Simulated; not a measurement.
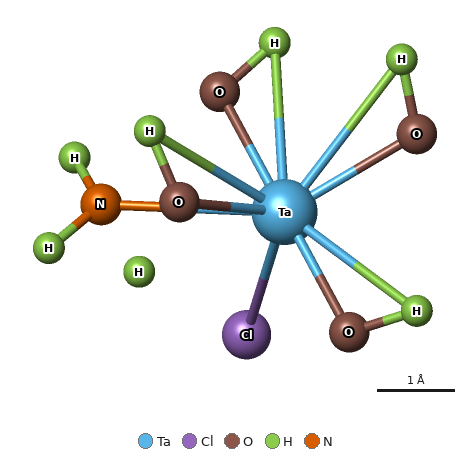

Figure 1. The starting structure (ball-and-stick view, seen at a tilt). Sticks mark near contacts. Bond lengths as drawn: Cl–Ta 2.82 Å, H–N 1.06 Å, H–O 1.01 Å, H–Ta 2.54 Å, N–Ta 2.46 Å and O–Ta 2.02 Å.

**Geometry relaxation, with input and output: TaNH7ClO4 (part 1 of 3)**

TaNH7ClO4, computed with RKS PBE/def2-SVP.

The run did not end well. The input holds or restrains some coordinates. It belongs to a series of runs on one base structure; here: pulled along the bonds that form and break, towards end B.

Log
```
The last accepted step is kept in [file] (removed where the run ends without a failure and the disk answers)
Engine: dft, aarch64-unknown-linux-gnu
Functional definition: PBE
  parameter kappa = 0.804
  parameter beta = 0.06672455060314922
  exchange = pbe_x(kappa = kappa, mu = beta*pi^2/3)
  correlation = pbe_c(beta = beta)
1649 factors; their error is unknown
mean field evaluation 1: about -23812.4250 eV, gradient 1.3e2 eV
mean field evaluation 2: about -23361.8227 eV, gradient 4.0e2 eV
mean field evaluation 4: about -23836.7407 eV, gradient 6.3e1 eV
mean field evaluation 8: about -23844.2351 eV, gradient 2.4e0 eV
mean field evaluation 16: about -23844.1707 eV, gradient 6.7e-2 eV
mean field -23844.17073267 eV, -876.2571122663 hartree, gradient 2.3e-5 eV, S^2 0.000000; 0 other end points of the search recorded, 0 dependent functions left out
the calculation of the forces begins
reference -23844.17080005 eV, -876.2571147423 hartree; 38, 38 occupied and 117, 117 virtual orbitals, 1649 factors
relax step   1: F+E_penalty+E_count = -23844.17073267 eV  Δ(F+E_penalty+E_count) = +0.000e0 eV  max|allowed force component| = 5.501e0 eV/Å  E_restraint = 24.64652000 eV  max|allowed force component, restraints' pulls added| = 2.411e1 eV/Å  Δτ_max = 0.0000 Å  (40 SCF iters, accepted)
  distance Ta 0 - N 10 = 2.4600 Å
  distance H 13 - Cl 1 = 1.7840 Å
  distance Ta 0 - Cl 1 = 2.8200 Å
  distance H 13 - N 10 = 1.4481 Å
these checks for a lower state are left out or cut short: starts, cluster_reference, orbital_swaps, neighbouring_geometries, increment
1649 factors; their error is unknown
mean field evaluation 32: about -23843.6287 eV, gradient 2.2e-1 eV
mean field -23843.62874449 eV, -876.2371945679 hartree, gradient 1.1e-5 eV, S^2 0.000000; 0 other end points of the search recorded, 0 dependent functions left out
[... from here on the field's lines of each further geometry are left out, up to the last ...]
relax step   2: F+E_penalty+E_count = -23843.62874449 eV  Δ(F+E_penalty+E_count) = +5.420e-1 eV  max|allowed force component| = 4.315e0 eV/Å  E_restraint = 10.85877544 eV  max|allowed force component, restraints' pulls added| = 1.675e1 eV/Å  Δτ_max = 0.1948 Å  (44 SCF iters, accepted)
relax step   3: F+E_penalty+E_count = -23843.56935379 eV  Δ(F+E_penalty+E_count) = +5.939e-2 eV  max|allowed force component| = 4.732e0 eV/Å  E_restraint = 3.29671905 eV  max|allowed force component, restraints' pulls added| = 8.216e0 eV/Å  Δτ_max = 0.1948 Å  (43 SCF iters, accepted)
relax step   4: F+E_penalty+E_count = -23844.69200235 eV  Δ(F+E_penalty+E_count) = -1.123e0 eV  max|allowed force component| = 3.409e0 eV/Å  E_restraint = 0.44557811 eV  max|allowed force component, restraints' pulls added| = 3.735e0 eV/Å  Δτ_max = 0.1949 Å  (45 SCF iters, accepted)
relax step   5: F+E_penalty+E_count = -23845.66009209 eV  Δ(F+E_penalty+E_count) = -9.681e-1 eV  max|allowed force component| = 1.395e0 eV/Å  E_restraint = 0.05220505 eV  max|allowed force component, restraints' pulls added| = 1.325e0 eV/Å  Δτ_max = 0.1947 Å  (37 SCF iters, accepted)
relax step   6: F+E_penalty+E_count = -23846.22095052 eV  Δ(F+E_penalty+E_count) = -5.609e-1 eV  max|allowed force component| = 1.382e0 eV/Å  E_restraint = 0.02397386 eV  max|allowed force component, restraints' pulls added| = 1.382e0 eV/Å  Δτ_max = 0.1949 Å  (37 SCF iters, accepted)
relax step   7: F+E_penalty+E_count = -23846.56613076 eV  Δ(F+E_penalty+E_count) = -3.452e-1 eV  max|allowed force component| = 1.224e0 eV/Å  E_restraint = 0.01770215 eV  max|allowed force component, restraints' pulls added| = 1.224e0 eV/Å  Δτ_max = 0.1997 Å  (37 SCF iters, accepted)
relax step   8: F+E_penalty+E_count = -23846.77762040 eV  Δ(F+E_penalty+E_count) = -2.115e-1 eV  max|allowed force component| = 8.887e-1 eV/Å  E_restraint = 0.01693006 eV  max|allowed force component, restraints' pulls added| = 6.703e-1 eV/Å  Δτ_max = 0.1959 Å  (37 SCF iters, accepted)
relax step   9: F+E_penalty+E_count = -23846.91963737 eV  Δ(F+E_penalty+E_count) = -1.420e-1 eV  max|allowed force component| = 9.377e-1 eV/Å  E_restraint = 0.01731069 eV  max|allowed force component, restraints' pulls added| = 4.969e-1 eV/Å  Δτ_max = 0.1997 Å  (37 SCF iters, accepted)
relax step  10: F+E_penalty+E_count = -23847.02144382 eV  Δ(F+E_penalty+E_count) = -1.018e-1 eV  max|allowed force component| = 1.007e0 eV/Å  E_restraint = 0.01621753 eV  max|allowed force component, restraints' pulls added| = 5.547e-1 eV/Å  Δτ_max = 0.1909 Å  (38 SCF iters, accepted)
relax step  11: F+E_penalty+E_count = -23847.10688633 eV  Δ(F+E_penalty+E_count) = -8.544e-2 eV  max|allowed force component| = 1.157e0 eV/Å  E_restraint = 0.02052640 eV  max|allowed force component, restraints' pulls added| = 4.448e-1 eV/Å  Δτ_max = 0.1996 Å  (36 SCF iters, accepted)
relax step  12: F+E_penalty+E_count = -23847.13733096 eV  Δ(F+E_penalty+E_count) = -3.044e-2 eV  max|allowed force component| = 6.972e-1 eV/Å  E_restraint = 0.01852926 eV  max|allowed force component, restraints' pulls added| = 5.097e-1 eV/Å  Δτ_max = 0.1978 Å  (37 SCF iters, accepted)
relax step  13: F+E_penalty+E_count = -23847.16464340 eV  Δ(F+E_penalty+E_count) = -2.731e-2 eV  max|allowed force component| = 6.002e-1 eV/Å  E_restraint = 0.01838285 eV  max|allowed force component, restraints' pulls added| = 5.775e-1 eV/Å  Δτ_max = 0.1911 Å  (38 SCF iters, accepted)
relax step  14: F+E_penalty+E_count = -23847.21642849 eV  Δ(F+E_penalty+E_count) = -5.179e-2 eV  max|allowed force component| = 9.018e-1 eV/Å  E_restraint = 0.02324425 eV  max|allowed force component, restraints' pulls added| = 4.073e-1 eV/Å  Δτ_max = 0.1999 Å  (38 SCF iters, accepted)
relax step  15: F+E_penalty+E_count = -23847.22714728 eV  Δ(F+E_penalty+E_count) = -1.072e-2 eV  max|allowed force component| = 9.513e-1 eV/Å  E_restraint = 0.01852533 eV  max|allowed force component, restraints' pulls added| = 9.439e-1 eV/Å  Δτ_max = 0.1757 Å  (39 SCF iters, accepted)
relax step  16: F+E_penalty+E_count = -23847.27970478 eV  Δ(F+E_penalty+E_count) = -5.256e-2 eV  max|allowed force component| = 9.974e-1 eV/Å  E_restraint = 0.02408564 eV  max|allowed force component, restraints' pulls added| = 2.305e-1 eV/Å  Δτ_max = 0.2000 Å  (38 SCF iters, accepted)
relax step  17: F+E_penalty+E_count = -23847.29236421 eV  Δ(F+E_penalty+E_count) = -1.266e-2 eV  max|allowed force component| = 9.326e-1 eV/Å  E_restraint = 0.02738810 eV  max|allowed force component, restraints' pulls added| = 1.397e-1 eV/Å  Δτ_max = 0.1432 Å  (39 SCF iters, accepted)
relax step  18: F+E_penalty+E_count = -23847.29127477 eV  Δ(F+E_penalty+E_count) = +1.089e-3 eV  max|allowed force component| = 1.066e0 eV/Å  E_restraint = 0.02252240 eV  max|allowed force component, restraints' pulls added| = 6.298e-1 eV/Å  Δτ_max = 0.1766 Å  (39 SCF iters, accepted)
relax step  19: F+E_penalty+E_count = -23847.30346859 eV  Δ(F+E_penalty+E_count) = -1.219e-2 eV  max|allowed force component| = 1.041e0 eV/Å  E_restraint = 0.02676876 eV  max|allowed force component, restraints' pulls added| = 1.770e-1 eV/Å  Δτ_max = 0.0474 Å  (32 SCF iters, accepted)
relax step  20: F+E_penalty+E_count = -23847.30752749 eV  Δ(F+E_penalty+E_count) = -4.059e-3 eV  max|allowed force component| = 1.120e0 eV/Å  E_restraint = 0.03437823 eV  max|allowed force component, restraints' pulls added| = 2.886e-1 eV/Å  Δτ_max = 0.1628 Å  (39 SCF iters, rejected (line search))
relax step  21: F+E_penalty+E_count = -23847.31195161 eV  Δ(F+E_penalty+E_count) = -8.483e-3 eV  max|allowed force component| = 1.057e0 eV/Å  E_restraint = 0.03038302 eV  max|allowed force component, restraints' pulls added| = 1.026e-1 eV/Å  Δτ_max = 0.0807 Å  (32 SCF iters, accepted)
relax step  22: F+E_penalty+E_count = -23847.31372206 eV  Δ(F+E_penalty+E_count) = -1.770e-3 eV  max|allowed force component| = 1.089e0 eV/Å  E_restraint = 0.03065690 eV  max|allowed force component, restraints' pulls added| = 2.640e-1 eV/Å  Δτ_max = 0.0966 Å  (33 SCF iters, accepted)
relax step  23: F+E_penalty+E_count = -23847.31727491 eV  Δ(F+E_penalty+E_count) = -3.553e-3 eV  max|allowed force component| = 1.122e0 eV/Å  E_restraint = 0.02988320 eV  max|allowed force component, restraints' pulls added| = 1.688e-1 eV/Å  Δτ_max = 0.0457 Å  (33 SCF iters, accepted)
the calculation of the forces begins
reference -23847.32740531 eV, -876.3731178460 hartree; 38, 38 occupied and 117, 117 virtual orbitals, 1649 factors
relax step  24: F+E_penalty+E_count = -23847.32733696 eV  Δ(F+E_penalty+E_count) = -1.006e-2 eV  max|allowed force component| = 1.035e0 eV/Å  E_restraint = 0.03308257 eV  max|allowed force component, restraints' pulls added| = 3.805e-1 eV/Å  Δτ_max = 0.2000 Å  (39 SCF iters, accepted)
  distance Ta 0 - N 10 = 2.1236 Å
  distance H 13 - Cl 1 = 1.3487 Å
  distance Ta 0 - Cl 1 = 3.6802 Å
  distance H 13 - N 10 = 2.2420 Å
these checks for a lower state are left out or cut short: starts, cluster_reference, orbital_swaps, neighbouring_geometries, increment
1649 factors; their error is unknown
mean field -23847.32990536 eV, -876.3732097213 hartree, gradient 2.6e-5 eV, S^2 0.000000; 0 other end points of the search recorded, 0 dependent functions left out
the calculation of the forces begins
reference -23847.32997382 eV, -876.3732122370 hartree; 38, 38 occupied and 117, 117 virtual orbitals, 1649 factors
relax step  25: F+E_penalty+E_count = -23847.32990536 eV  Δ(F+E_penalty+E_count) = -2.568e-3 eV  max|allowed force component| = 1.058e0 eV/Å  E_restraint = 0.03163032 eV  max|allowed force component, restraints' pulls added| = 4.581e-1 eV/Å  Δτ_max = 0.0560 Å  (32 SCF iters, accepted)
```

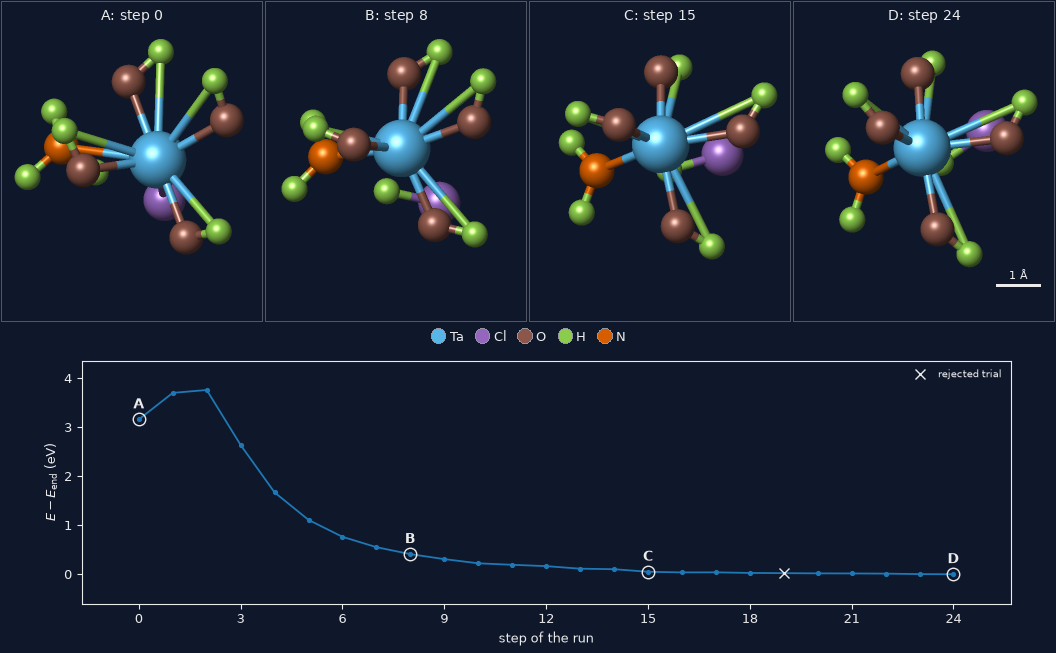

Figure 2. Frames of the restrained relaxation (ball-and-stick view, seen at a tilt) above the curves, on which the letters mark them (the first geometry is step 0 here and step 1 in the log).

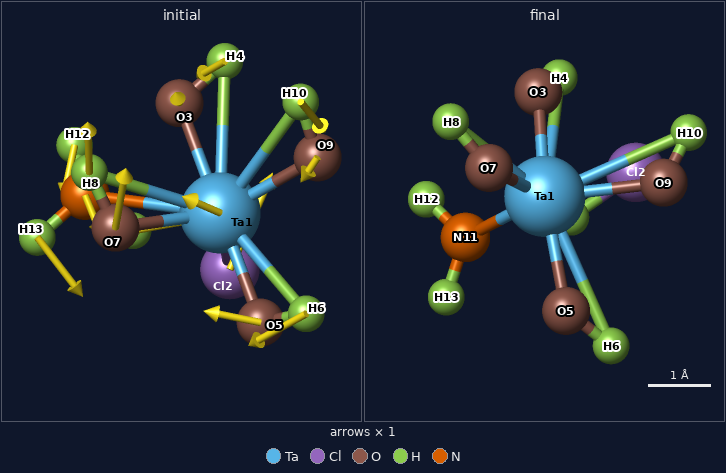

Figure 3. Before (left) and after (right) the restrained relaxation, at one scale (ball-and-stick view, seen at a tilt). The yellow arrows give the displacements, at true length. The relaxation stopped without meeting its thresholds, so the last structure isn't shown to be converged. The largest move after the best rigid fit is that of Cl2, 1.74 Å. By element the largest moves are Cl 1.74 Å, O 1.47 Å, H 1.35 Å, Ta 0.86 Å, N 0.75 Å. Distances before and after: Ta1–Cl2 2.820 → 3.681 Å, Cl2–H14 1.784 → 1.350 Å, Ta1–N11 2.460 → 2.124 Å, Ta1–H6 2.542 → 2.669 Å. New bonds form: Cl2–H14 (1.78 → 1.35 Å). Bonds break: Ta1–Cl2 (2.82 → 3.68 Å). Among the angles that change: Ta1–O5–H6 109.5° → 131.2°, Ta1–O3–H4 109.5° → 128.4°, Ta1–H6–O5 48.5° → 32.8°. The energy falls by 3.159 eV in 24 geometry steps. Largest force component: 5.5 eV/Å at the start, 1.1 eV/Å at the end. The line search rejected the trial step at point 19 (counted from 0) and went back. (Atoms are counted from 1 in the order of the input.)

```
  distance Ta 0 - N 10 = 2.1245 Å
  distance H 13 - Cl 1 = 1.3495 Å
  distance Ta 0 - Cl 1 = 3.6806 Å
  distance H 13 - N 10 = 2.2423 Å
```

Run time: the PBE/def2-SVP relaxation behind this (14 atoms in its input) lasted 1.9 min of wall time on 4 threads of Arm Neoverse N1, with a peak memory of 0.24 GiB. Launch command: `dft run input.yaml --threads 4 --pin off --max-ram 5120MiB --backend cpu --events-out ev --progress --plain --runs-dir out`. The host was shared, so the time is rough. The program was a development build.
